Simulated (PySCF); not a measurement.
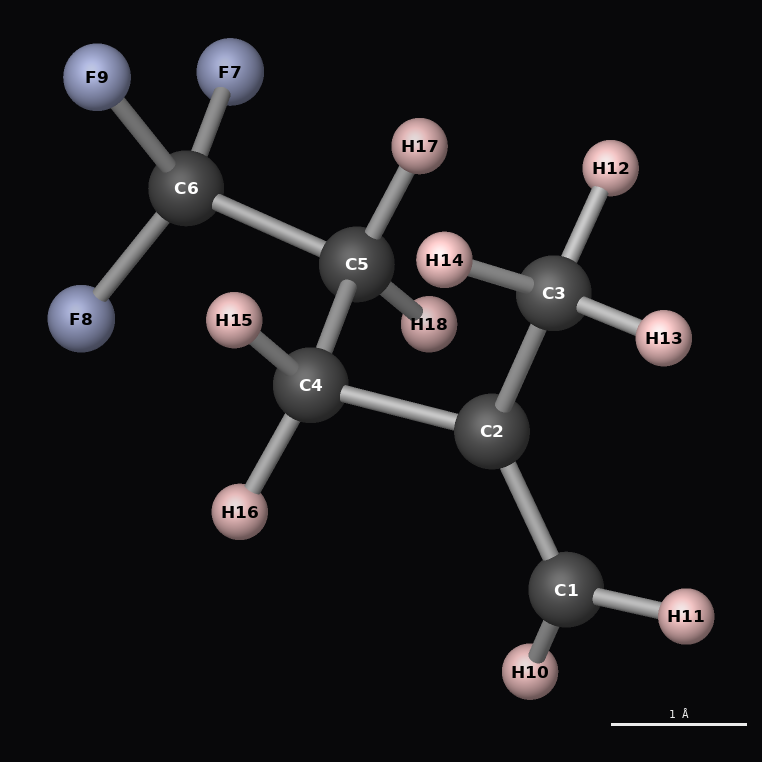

Numbered structure. Geometry: a frame of a GFN2-xTB molecular-dynamics simulation, not a minimum.

How are the neighbours of atom 5 arranged?

Answer. C5 has 4 neighbours (C4 at 1.49, C6 at 1.53, H17 at 1.08, H18 at 1.06 Å); the arrangement is tetrahedral.

How are the neighbours of atom 4 arranged?

Answer. C4 has 4 neighbours (C2 at 1.50, C5 at 1.49, H15 at 1.06, H16 at 1.13 Å); the arrangement is tetrahedral.

Describe the coordination of atom 6.

Answer. C6 has 4 neighbours (C5 at 1.53, F7 at 1.32, F8 at 1.37, F9 at 1.35 Å); the arrangement is tetrahedral.

How are the neighbours of atom 2 arranged?

Answer. C2 has 3 neighbours (C1 at 1.32, C3 at 1.50, C4 at 1.50 Å); the arrangement is trigonal planar.

What is the dihedral angle C3–C2–C4–C5?

Answer. 86° in size, that is about perpendicular.

Timing: the PBE0/pcSseg-1 NMR shielding run behind this (18 atoms in its input) took 79 s of wall time on one thread (processor not recorded).
